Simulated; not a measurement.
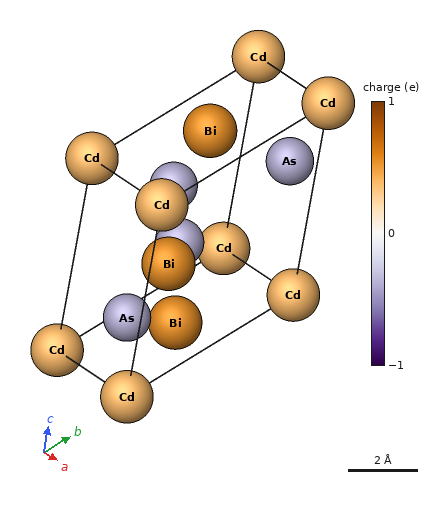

An orthographic spheres-only view of the structure, slightly off an axis. Lines trace the edges of the simulation cell. The atoms of this CdBi2As4 cell are coloured by their Bader charge.

Calculation details: DFT, PAW plane waves, PBE; a basis cut at 420 eV, k-mesh 5×5×5, Methfessel-Paxton smearing of 0.022 eV, no spin polarisation. The pressure of the cell is 12 GPa.

Question: Which way does the charge move?

Answer: Most positive: Bi; most negative: As. Charges: about Cd +0.4 e; Bi +0.5 e; As -0.4 e.

The picture shows a generated cell, made by putting these elements into a known structure type (the compound may or may not exist in this form); the geometry isn't optimised. An electronic-structure calculation with the program was run on it.

At this level of theory the cell isn't at rest (compressed, at 12 GPa and force components up to 1.8 eV/Å), so its distances can differ from those at equilibrium, the more so the softer the solid.

Time and hardware: the run behind this (7 atoms in its input) needed 2.5 min of wall time on one thread (processor not recorded). The program was a development build.
